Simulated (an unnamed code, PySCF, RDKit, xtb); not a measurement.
# Which structure has the formula [GaSiNH3]−?, part 2 of 2

Only the formula [GaSiNH3]− is given (charge -1). Aim: find the structure of lowest free energy at 298.15 K, then its properties.

xtb, the unnamed code and PySCF; isolated molecules. The steps go on from the part before.

### Step 12. c791a at CCSD(T)/def2-SVPD

Input file input.yaml:

```yaml
crystal:
  periodic: [false, false, false]
  atoms:
    - {symbol: Ga, position_ang: [0.156719, -4.145806, -0.661991]}
    - {symbol: N, position_ang: [-0.055400, -2.298865, -0.217576]}
    - {symbol: Si, position_ang: [-1.736700, -2.637014, 0.230855]}
    - {symbol: H, position_ang: [0.486107, -1.442129, -0.208552]}
    - {symbol: H, position_ang: [-2.676877, -1.694770, -0.532791]}
    - {symbol: H, position_ang: [-2.001532, -2.144779, 1.660008]}
basis:
  gaussian: {orbitals: def2-SVPD}
total_charge: -1
correlation: {method: ccsd_t, frozen_orbitals: {Ga: 9, H: 0, "N": 1, Si: 5}}
```

Command:

```sh
$ dft run input.yaml --threads 2 --pin off --max-ram 4350MiB --events-out events.jsonl --progress --plain --runs-dir runs
```

The program printed, shortened:

```text
Warning: RAYON_NUM_THREADS=2 ignored (pool sized by the plan → 2); use --threads N
Functional definition: HF
  name "HF"
[...]
1022 factors; integrals over basis functions are off by at most 1.2e-3 eV
[...]
mean field -61715.52044571 eV, -2268.0035440977 hartree, gradient 2.6e-6 eV, S^2 0.000000; 0 other end points of the search recorded, 0 dependent functions left out
15 core orbitals not correlated: weight in the atoms' cores, before any rotation towards them, 1.000 or more for the frozen orbitals, at most 0.000 for the correlated occupied ones
reference -61715.52044571 eV, -2268.0035440977 hartree; 13, 13 occupied and 78, 78 virtual orbitals, 1022 factors
second order -13.77261413 eV of doubles, -0.00000000 eV of singles
cycle   1  -13.61367730 eV  change    1.6e-1 eV  update   1.3e-1
[...]
cycle  10  -14.27096372 eV  change    8.2e-6 eV  update   2.1e-5
perturbative correction -0.61892519 eV, -0.0227450811 hartree
Total energy: -61730.41033462 eV, -2268.5507374223 hartree
```

Wall time 6.9 s (2 threads of Arm Neoverse V1, shared host).

For c366ar the log finds that unrestricted Hartree-Fock orbitals lie lower, a sign to watch the closed-shell reference there.

### Step 13. Putting it together

Energies in kcal/mol from c958a; G adds the thermal terms to the CCSD(T)/def2-SVPD + MP2/def2-TZVPPD - MP2/def2-SVPD energy. The columns left of the relaxed level are at the tight-binding geometries, except for labels with r, relaxed at the screening level.

```csv
label,SMILES,spin,r2SCAN-D4/def2-SVPD,PBE0-D3(BJ)/def2-SVPD,HF/def2-SVPD,MP2/def2-SVPD,CCSD(T)/def2-SVPD + MP2/def2-TZVPPD - MP2/def2-SVPD,G,share at equilibrium,T1
c958a,[SiH3][N-][Ga],singlet,0.0,0.0,0.0,0.0,0.0,0.0,100.0 %,0.018
c791a,[NH]1[SiH2][Ga]1 ‡,singlet,13.7,7.4,15.7,16.9,12.8,14.0,< 0.1 %,0.018
c366ar,[SiH-]=[N][GaH2],singlet,32.6,33.4,37.0,33.1,32.2,29.1,< 0.1 %,0.023
```

‡ marks the bonded skeleton alone, with all bonds drawn single: no Lewis structure was assigned that passes a check against the bond lengths.

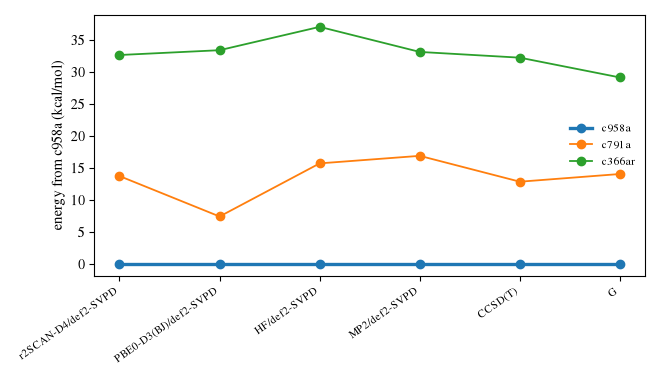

The finalists at each level, measured from c958a.

Lowest found: c958a, `[SiH3][N-][Ga]`, a singlet of point group C3v. Bond lengths: Ga1–N2 1.765 Å, N2–Si3 1.669 Å, Si3–H4 1.524 Å, Si3–H5 1.524 Å, Si3–H6 1.524 Å. Angles: Ga1–N2–Si3 179.9°, N2–Si3–H4 116.1°, N2–Si3–H5 116.1°, N2–Si3–H6 116.1°, H4–Si3–H5 102.2°, H4–Si3–H6 102.1°, H5–Si3–H6 102.2°.

```xyz
6

Ga   -1.3673   -2.6881    2.9343
N    -1.1421   -2.5005    1.1939
Si   -0.9321   -2.3223   -0.4526
H     0.3913   -1.7094   -0.8963
H    -1.9500   -1.4396   -1.1659
H    -0.9844   -3.6037   -1.2769
```

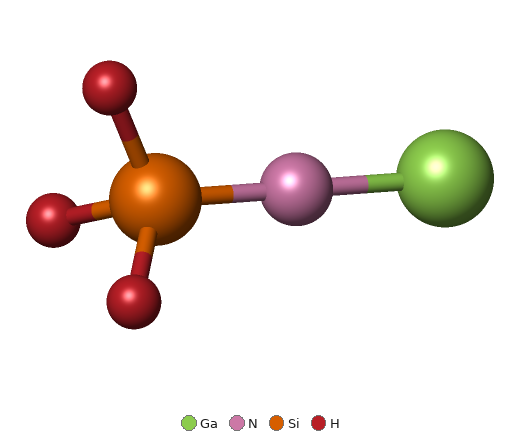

The lowest structure found, seen from a chosen angle (gallium green, nitrogen pink, silicon orange, hydrogen red).

### Step 14. Density, orbitals and dipole (PBE0/def2-TZVPD)

Input file input.yaml:

```yaml
crystal:
  periodic: [false, false, false]
  atoms:
    - symbol: Ga
      position_ang: [-1.367302, -2.688132, 2.934274]
    - symbol: "N"
      position_ang: [-1.142113, -2.500520, 1.193925]
    - symbol: Si
      position_ang: [-0.932071, -2.322317, -0.452649]
    - symbol: H
      position_ang: [0.391313, -1.709368, -0.896338]
    - symbol: H
      position_ang: [-1.949971, -1.439571, -1.165881]
    - symbol: H
      position_ang: [-0.984383, -3.603680, -1.276874]
basis:
  gaussian:
    orbitals: def2-TZVPD
total_charge: -1
hamiltonian:
  xc: {name: PBE0}
output: {forces: true, orbitals: {seedname: orbitals}}
```

Command:

```sh
$ dft run input.yaml --threads 2 --pin off --max-ram 4350MiB --events-out events.jsonl --progress --plain --runs-dir runs
```

The program printed, shortened:

```text
Warning: RAYON_NUM_THREADS=2 ignored (pool sized by the plan → 2); use --threads N
Functional definition: PBE0
  name "PBE0"
[...]
1052 factors; their error is unknown
[...]
mean field -61784.74149800 eV, -2270.5473708495 hartree, gradient 6.1e-6 eV, S^2 0.000000; 0 other end points of the search recorded, 0 dependent functions left out
[...]
reference -61784.74153538 eV, -2270.5473722232 hartree; 28, 28 occupied and 133, 133 virtual orbitals, 1052 factors
[...]
Atom 1 at    -1.142113    -2.500520     1.193925 Å, force     0.064090     0.054832    -0.505767 eV/Å
Atom 2 at    -0.932071    -2.322317    -0.452649 Å, force    -0.051860    -0.044525     0.410582 eV/Å
Atom 3 at     0.391313    -1.709368    -0.896338 Å, force    -0.091894    -0.042227     0.033964 eV/Å
Atom 4 at    -1.949971    -1.439571    -1.165881 Å, force     0.070444    -0.062144     0.052411 eV/Å
Atom 5 at    -0.984383    -3.603680    -1.276874 Å, force     0.002438     0.088570     0.060117 eV/Å
Dipole moment:    -0.050927    -0.042238     0.392161 e Å
```

It took 3.6 s on 2 threads of Arm Neoverse V1, shared host.

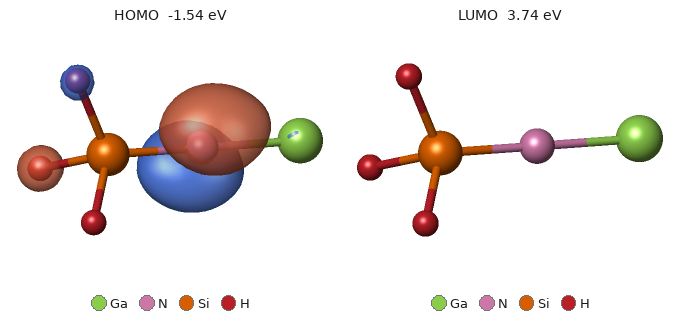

Frontier orbitals of this run, surfaces at ±0.2 Å^-3/2.

### Step 15. Frequencies after a tight-binding relaxation (GFN2-xTB)

Input file start.xyz:

```xyz
6
c958a
Ga    -1.367302    -2.688132     2.934274
N     -1.142113    -2.500520     1.193925
Si    -0.932071    -2.322317    -0.452649
H      0.391313    -1.709368    -0.896338
H     -1.949971    -1.439571    -1.165881
H     -0.984383    -3.603680    -1.276874
```

Command:

```sh
$ xtb start.xyz --gfn 2 --ohess tight --chrg -1
```

The program printed, shortened:

```text
[...]
         ::                     SUMMARY                     ::
         :::::::::::::::::::::::::::::::::::::::::::::::::::::
         :: total energy              -7.576668594394 Eh    ::
         :: gradient norm              0.000091444622 Eh/a0 ::
         :: HOMO-LUMO gap              3.814321536887 eV    ::
         ::.................................................::
         :: SCC energy                -7.630689729391 Eh    ::
         :: -> isotropic ES            0.145253102556 Eh    ::
         :: -> anisotropic ES          0.020989002415 Eh    ::
         :: -> anisotropic XC          0.001231144889 Eh    ::
         :: -> dispersion             -0.005474614322 Eh    ::
         :: repulsion energy           0.054021134997 Eh    ::
         :: add. restraining           0.000000000000 Eh    ::
         :: total charge              -1.000000000000 e     ::
         :::::::::::::::::::::::::::::::::::::::::::::::::::::
[...]
          | TOTAL ENERGY               -7.576668594394 Eh   |
          | TOTAL ENTHALPY             -7.546033834030 Eh   |
          | TOTAL FREE ENERGY          -7.579462522657 Eh   |
          | GRADIENT NORM               0.000091457894 Eh/α |
[...]
```

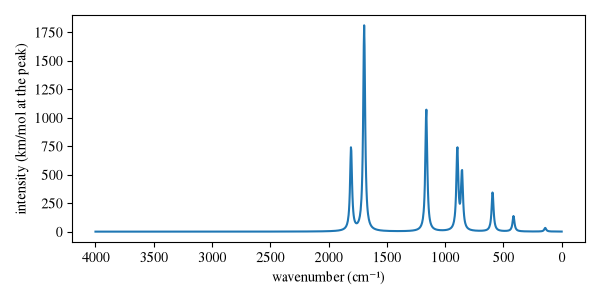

Harmonic infrared spectrum, unscaled, lines broadened by 10 cm⁻¹.

### Step 16. Electronic excitations (TD-CAM-B3LYP/def2-SVPD)

An in-house driver calls PySCF's response routines at TD-CAM-B3LYP/def2-SVPD; it has no typed input.

The program printed:

```text
coarse grid: 26368 points
cycle   1  E = -2270.4844050590  dE = -5.103e-01  |g| = 8.848e-01  |ddm| = 3.125e+00
cycle   2  E = -2269.5396389364  dE =  9.448e-01  |g| = 1.974e+00  |ddm| = 3.156e+00
cycle   3  E = -2270.6728948242  dE = -1.133e+00  |g| = 1.518e-01  |ddm| = 2.285e+00
cycle   4  E = -2270.6785101910  dE = -5.615e-03  |g| = 8.935e-02  |ddm| = 3.021e-01
cycle   5  E = -2270.6796184172  dE = -1.108e-03  |g| = 1.541e-02  |ddm| = 1.137e-01
cycle   6  E = -2270.6796810268  dE = -6.261e-05  |g| = 4.985e-03  |ddm| = 4.487e-02
cycle   7  E = -2270.6796893789  dE = -8.352e-06  |g| = 5.437e-04  |ddm| = 1.428e-02
final grid: 52328 points
cycle   8  E = -2270.6796484887  dE = -3.456e-07  |g| = 3.059e-04  |ddm| = 4.275e-03
cycle   9  E = -2270.6796485105  dE = -2.177e-08  |g| = 3.829e-04  |ddm| = 1.661e-03
cycle  10  E = -2270.6796485390  dE = -2.850e-08  |g| = 9.824e-05  |ddm| = 4.571e-04
cycle  11  E = -2270.6796485422  dE = -3.202e-09  |g| = 5.779e-05  |ddm| = 3.151e-04
cycle  12  E = -2270.6796485432  dE = -1.064e-09  |g| = 4.905e-06  |ddm| = 2.464e-04
cycle  13  E = -2270.6796485432  dE = -1.728e-11  |g| = 1.532e-06  |ddm| = 1.596e-05
converged SCF energy = -2270.6796485432

Static polarisability (au): isotropic 98.144, principal 80.126 80.131 134.173

Singlet excitations
state   eV       nm        f      main configurations
  1   4.1192    301.0   0.00000   H-1->L+1 0.31, H->L+2 0.30, H-1->L+2 0.16
  2   4.2523    291.6   0.00045   H-1->L+2 0.47, H->L+1 0.46
  3   4.2523    291.6   0.00038   H-1->L+1 0.47, H->L+2 0.46
  4   4.6754    265.2   0.15432   H-2->L+1 0.91
  5   4.6755    265.2   0.15437   H-2->L+2 0.91
  6   4.8390    256.2   0.03867   H->L 0.69, H-1->L 0.12
  7   4.8391    256.2   0.03870   H-1->L 0.72, H->L 0.12, H-1->L+3 0.08
  8   5.0159    247.2   0.21950   H-2->L 0.84

Triplet excitations (Tamm-Dancoff, eV): 3.3413 3.3414 3.6904
```

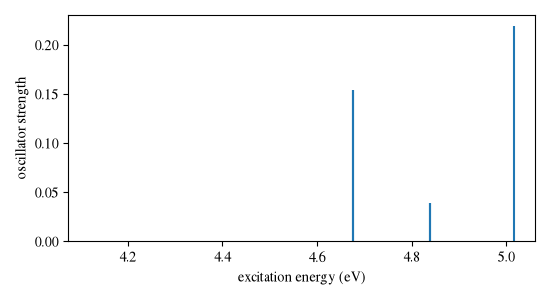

Vertical excitations as sticks.

The roots found:

```csv
excited state,energy (eV),strength
1,4.119,0.0000
2,4.252,0.0004
3,4.252,0.0004
4,4.675,0.1543
5,4.676,0.1544
6,4.839,0.0387
7,4.839,0.0387
8,5.016,0.2195
```

### Step 17. NMR shieldings (GIAO PBE0/pcSseg-1)

An in-house driver calls PySCF's response routines at GIAO PBE0/pcSseg-1; it has no typed input.

The program printed:

```text
coarse grid: 26368 points
cycle   1  E = -2270.0721189836  dE = -5.023e-01  |g| = 1.158e+00  |ddm| = 2.380e+00
cycle   2  E = -2267.9401634173  dE =  2.132e+00  |g| = 2.626e+00  |ddm| = 2.872e+00
cycle   3  E = -2270.1981053955  dE = -2.258e+00  |g| = 5.886e-01  |ddm| = 2.725e+00
cycle   4  E = -2270.2894363229  dE = -9.133e-02  |g| = 1.511e-01  |ddm| = 6.049e-01
cycle   5  E = -2270.2916109745  dE = -2.175e-03  |g| = 6.407e-02  |ddm| = 2.310e-01
cycle   6  E = -2270.2926215156  dE = -1.011e-03  |g| = 1.331e-02  |ddm| = 9.581e-02
cycle   7  E = -2270.2926631752  dE = -4.166e-05  |g| = 3.879e-03  |ddm| = 1.159e-02
cycle   8  E = -2270.2926670248  dE = -3.850e-06  |g| = 8.062e-04  |ddm| = 3.335e-03
final grid: 52328 points
cycle   9  E = -2270.2926310781  dE =  7.775e-07  |g| = 1.963e-03  |ddm| = 2.111e-03
cycle  10  E = -2270.2926258192  dE =  5.259e-06  |g| = 5.038e-03  |ddm| = 5.536e-03
cycle  11  E = -2270.2926320135  dE = -6.194e-06  |g| = 9.623e-05  |ddm| = 4.007e-03
cycle  12  E = -2270.2926320147  dE = -1.196e-09  |g| = 1.607e-05  |ddm| = 9.022e-05
cycle  13  E = -2270.2926320147  dE = -2.046e-11  |g| = 2.113e-06  |ddm| = 1.052e-05
converged SCF energy = -2270.2926320147

GIAO shielding tensors (ppm)
atom      isotropic    diamagn.    paramagn.     s11        s22        s33       span
  0 Ga    1517.843    2643.125   -1125.281    998.457    998.476   2556.598   1558.141
  1 N       73.579     320.488    -246.909    -27.577    -27.552    275.867    303.444
  2 Si     475.298     877.414    -402.116    431.053    431.098    563.744    132.691
  3 H       26.138      30.267      -4.128     22.730     23.838     31.847      9.117
  4 H       26.135      29.465      -3.330     22.726     23.835     31.844      9.118
  5 H       26.137      27.473      -1.336     22.728     23.837     31.846      9.118
```

Isotropic shieldings, averaged over atoms that the bond graph makes equivalent (absolute, not shifts):

```csv
atoms,shielding (ppm)
Ga1,1517.8
N2,73.6
Si3,475.3
"H4, H5, H6",26.14
```

### Step 18. One electron fewer at the same geometry (PBE0/def2-TZVPD)

Input file input.yaml:

```yaml
crystal:
  periodic: [false, false, false]
  atoms:
    - {symbol: Ga, position_ang: [-1.367302, -2.688132, 2.934274]}
    - {symbol: N, position_ang: [-1.142113, -2.500520, 1.193925]}
    - {symbol: Si, position_ang: [-0.932071, -2.322317, -0.452649]}
    - {symbol: H, position_ang: [0.391313, -1.709368, -0.896338]}
    - {symbol: H, position_ang: [-1.949971, -1.439571, -1.165881]}
    - {symbol: H, position_ang: [-0.984383, -3.603680, -1.276874]}
basis:
  gaussian: {orbitals: def2-TZVPD}
magnetization: {spin_polarized: true, initial_magnetization: 1}
hamiltonian: {xc: {name: PBE0}}
```

Command:

```sh
$ dft run input.yaml --threads 2 --pin off --max-ram 4350MiB --events-out events.jsonl --progress --plain --runs-dir runs
```

The program printed, shortened:

```text
Warning: RAYON_NUM_THREADS=2 ignored (pool sized by the plan → 2); use --threads N
Functional definition: PBE0
  name "PBE0"
[...]
1052 factors; their error is unknown
[...]
mean field -61781.67699709 eV, -2270.4347525183 hartree, gradient 4.8e-6 eV, S^2 0.756364; 4 other end points of the search recorded, 0 dependent functions left out
reference -61781.67703035 eV, -2270.4347537405 hartree; 28, 27 occupied and 133, 134 virtual orbitals, 1052 factors
Total energy: -61781.67703035 eV, -2270.4347537405 hartree
```

It took 2.2 min on 2 threads of Arm Neoverse V1, shared host; peak memory 0.7 GiB.

Difference from the parent: 3.06 eV.

### Step 19. The triplet at the same geometry (PBE0/def2-TZVPD)

Changes to input.yaml since step 18:

```diff
@@ -11,3 +11,4 @@
   gaussian: {orbitals: def2-TZVPD}
-magnetization: {spin_polarized: true, initial_magnetization: 1}
-hamiltonian: {xc: {name: PBE0}}
+hamiltonian: {xc: pbe0}
+total_charge: -1
+magnetization: {spin_polarized: true, initial_magnetization: 2}
```

Command:

```sh
$ dft run input.yaml --threads 2 --pin off --max-ram 4350MiB --events-out events.jsonl --progress --plain --runs-dir runs
```

The program printed, shortened:

```text
Warning: RAYON_NUM_THREADS=2 ignored (pool sized by the plan → 2); use --threads N
Functional definition: PBE0
  name "PBE0"
[...]
1052 factors; their error is unknown
[...]
mean field -61781.57318002 eV, -2270.4309373113 hartree, gradient 2.6e-6 eV, S^2 2.007321; 7 other end points of the search recorded, 0 dependent functions left out
reference -61781.57321869 eV, -2270.4309387325 hartree; 29, 27 occupied and 132, 134 virtual orbitals, 1052 factors
Total energy: -61781.57321869 eV, -2270.4309387325 hartree
```

Run time: 91 s. Hardware: 2 threads of Arm Neoverse V1, shared host; peak memory 0.71 GiB.

It lies 3.17 eV above the singlet.

### Step 20. Stability of the closed-shell solution (PBE0/def2-SVP)

Input file input.py:

```python
from pyscf import gto, dft

molecule = gto.M(
    atom='''
Ga      -1.367302      -2.688132       2.934274
N       -1.142113      -2.500520       1.193925
Si      -0.932071      -2.322317      -0.452649
H        0.391313      -1.709368      -0.896338
H       -1.949971      -1.439571      -1.165881
H       -0.984383      -3.603680      -1.276874
''',
    basis='def2-svp',
    verbose=3,
    max_memory=3100,
    charge=-1,
)

mf = dft.RKS(molecule, xc='pbe0')
mf = mf.density_fit(auxbasis='def2-universal-jkfit')
mf.grids.level = 3
mf.max_cycle = 100
mf.kernel()
if not mf.converged:
    mf = mf.newton().run(mf.mo_coeff, mf.mo_occ)

energy = mf.e_tot
print('E(%s) = %.9f' % ('PBE0', energy))
mo_i, mo_e, stable_i, stable_e = mf.stability(internal=True, external=True, return_status=True)
print('stable: internal', stable_i, 'external', stable_e)
```

Command:

```sh
$ OMP_NUM_THREADS=2 python input.py
```

The program printed:

```text
converged SCF energy = -2270.1264256701
E(PBE0) = -2270.126425670
<class 'pyscf.df.df_jk.DFRKS'> wavefunction is stable in the internal stability analysis
<class 'pyscf.df.df_jk.DFRKS'> wavefunction is stable in the real -> complex stability analysis
<class 'pyscf.df.df_jk.DFRKS'> wavefunction is stable in the RHF/RKS -> UHF/UKS stability analysis
stable: internal True external True
```

### Step 21. Summary of results

This closing draws on all 2 parts.

| quantity | value |
| --- | --- |
| lowest structure found | [SiH3][N-][Ga], singlet, C3v |
| next finalist | [NH]1[SiH2][Ga]1 ‡, singlet, 14.0 kcal/mol higher in G |
| share at equilibrium, among the finalists | 100.0 % |
| funnel | 39 starts, 13 minima at GFN2-xTB, 8 screening runs, 3 rescued, 3 relaxed, 3 ranked |
| harmonic wavenumbers, lowest and highest (PBE0-D3(BJ)/def2-SVPD) | 84 and 2074 cm⁻¹ |
| rotational constants, same geometry | 2.972, 0.06169 cm⁻¹ |
| HOMO energy (PBE0/def2-TZVPD) | -1.54 eV |
| LUMO energy (PBE0/def2-TZVPD) | 3.74 eV |
| HOMO–LUMO gap (to an unbound level, set by the basis) (PBE0/def2-TZVPD) | 5.28 eV |
| lowest excitation (TD-CAM-B3LYP/def2-SVPD) | 4.12 eV (f = 0.000) |
| lowest triplet excitation, same level, Tamm-Dancoff | 3.34 eV |
| vertical detachment energy | 3.06 eV |
| vertical triplet less singlet | +3.17 eV |

**Reading.** The lowest structure found is `[SiH3][N-][Ga]`. Among the finalists first place is clear (14.0 kcal/mol); structures outside the list aren't covered. r2SCAN-D4/def2-SVPD, PBE0-D3(BJ)/def2-SVPD, HF/def2-SVPD and MP2/def2-SVPD already put its bonding pattern lowest among the structures in one piece. A large T1 diagnostic among the finalists warns that one reference determinant may not suffice. It concerns: the finalist [SiH-]=[N][GaH2] (singlet). In an anion, excitations above the detachment energy lie in the continuum and hang on the basis, so they needn't be bound states. Lowest found is not proven lowest: the search is finite, and each finalist counts with one conformer. Patterns outside the rules of the enumeration were met only by chance.

‡ marks the bonded skeleton alone, with all bonds drawn single: no Lewis structure was assigned that passes a check against the bond lengths.
